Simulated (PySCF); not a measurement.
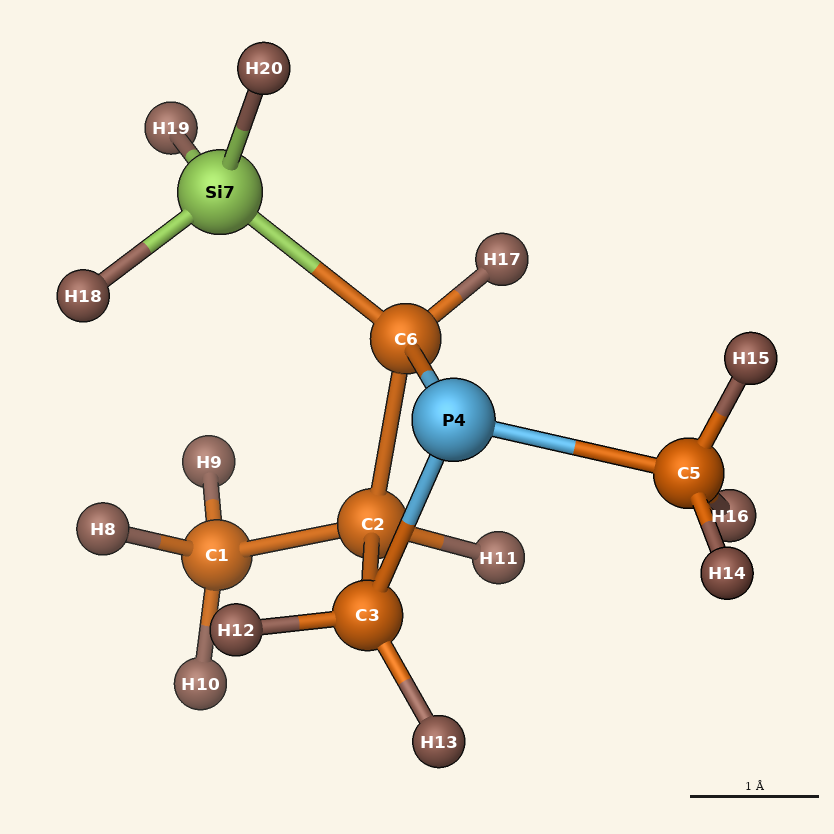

Atoms carry their numbers in the input. Geometry: a frame of a GFN2-xTB molecular-dynamics simulation, not a minimum.

> What is the geometry at P4?

P4 has 3 neighbours (C3 at 1.92, C5 at 1.89, C6 at 1.86 Å); the arrangement is trigonal pyramidal.

> How are the neighbours of atom 1 arranged?

C1 has 4 neighbours (C2 at 1.55, H8 at 1.11, H9 at 1.10, H10 at 1.07 Å); the arrangement is tetrahedral.

> Describe the coordination of atom 7.

Si7 has 4 neighbours (C6 at 1.86, H18 at 1.44, H19 at 1.52, H20 at 1.46 Å); the arrangement is tetrahedral.

> How are the neighbours of atom 5 arranged?

C5 has 4 neighbours (P4 at 1.89, H14 at 1.10, H15 at 1.09, H16 at 1.09 Å); the arrangement is tetrahedral.

> What is the dihedral angle C1–C2–C6–Si7?

22° in size, that is syn (eclipsed).

Run time: the PBE0/pcSseg-1 NMR shielding run behind this (20 atoms in its input) took 32 s of wall time on one thread of Arm Neoverse V2, with a peak memory of 0.84 GiB. The host was shared with other jobs, which can slow a run.
